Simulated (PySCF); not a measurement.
**C5H15InO: density, localisation and related maps**

| atom | x (Å) | y (Å) | z (Å) |
| --- | --- | --- | --- |
| In | -0.2919 | 0.0043 | -1.1392 |
| O | -0.0611 | -0.0106 | 1.2799 |
| C | 0.3936 | 1.1702 | 1.8939 |
| C | 0.4420 | -1.1863 | 1.8650 |
| H | -0.0658 | 2.0157 | 1.3664 |
| H | 1.4934 | 1.2570 | 1.8312 |
| H | 0.0912 | 1.1972 | 2.9555 |
| H | 1.5447 | -1.2231 | 1.8065 |
| H | 0.1350 | -1.2555 | 2.9234 |
| H | 0.0223 | -2.0366 | 1.3125 |
| C | 1.8691 | -0.0279 | -1.4552 |
| H | 2.1070 | 0.0072 | -2.5304 |
| H | 2.3205 | -0.9453 | -1.0460 |
| H | 2.3535 | 0.8413 | -0.9827 |
| C | -1.3659 | 1.9026 | -1.2123 |
| H | -1.8938 | 2.0037 | -2.1738 |
| H | -0.6956 | 2.7693 | -1.1065 |
| H | -2.1258 | 1.9439 | -0.4158 |
| C | -1.4162 | -1.8639 | -1.2230 |
| H | -2.1738 | -1.8904 | -0.4238 |
| H | -0.7662 | -2.7468 | -1.1223 |
| H | -1.9492 | -1.9492 | -2.1831 |

Geometry: PBE0-D3(BJ)/def2-SVP; core potentials replace the inner electrons of In.

These are results of PBE0/def2-SVPD, SCF density, gas phase, scalar-relativistic core potentials on the heavy atoms (PySCF 2.14.0), not measurements.

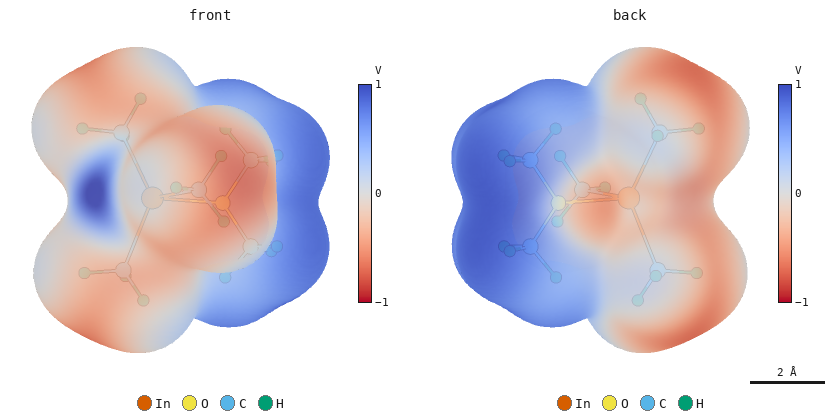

Figure 1. The molecular electrostatic potential painted on the density surface at 0.001 e/bohr³, seen from the front and from behind; red is negative and blue positive.

Describe the electrostatic potential map.

Answer. The most negative region (about −0.7 V, or −16 kcal/mol for a unit charge) lies over C11, C15 and C19, the most positive (about +1.0 V, or +23 kcal/mol for a unit charge) over In1, H7 and H9.

What dipole moment does the calculation give?

Answer. Its dipole moment is 3.22 D.

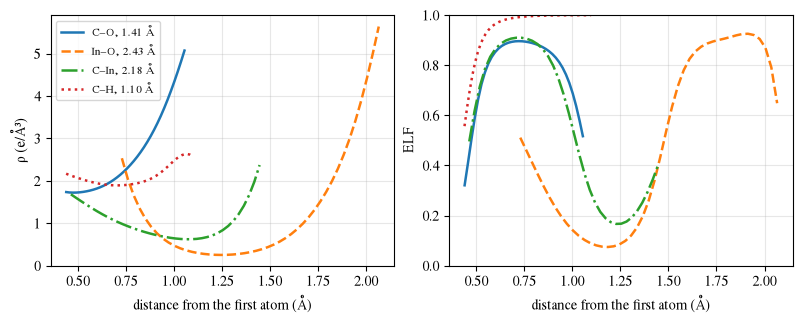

Figure 2. Electron density and electron localisation function along straight lines between neighbouring atoms. The curves leave out the atomic cores.

What can be read from the curves?

Answer. C–O (1.41 Å): ρ at the midpoint is about 2.1 e/Å³, with its minimum of 1.7 e/Å³ about 0.5 Å from C; the ELF peaks at about 0.90 between the atoms: a shared but strongly polarised pair.
In–O (2.43 Å): ρ is about 0.25 e/Å³ halfway; the ELF is about 0.10 at the midpoint.
C–In (2.18 Å): ρ is about 0.62 e/Å³ halfway; the ELF peaks at about 0.90 in the valence shell of C, 0.7 Å from its nucleus, and drops to about 0.15 between the two atoms.
C–H (1.10 Å): ρ at the midpoint is about 2 e/Å³; the ELF climbs to about 1 towards the hydrogen, as it does in any bond to H; a covalent bond by its length.

Timing: the TDDFT PBE0/def2-SVPD run behind this (22 atoms in its input) needed 4.7 min on one thread of Intel Xeon at 2.5 GHz, with a peak memory of 1.3 GiB. The host was shared, so the time is rough.
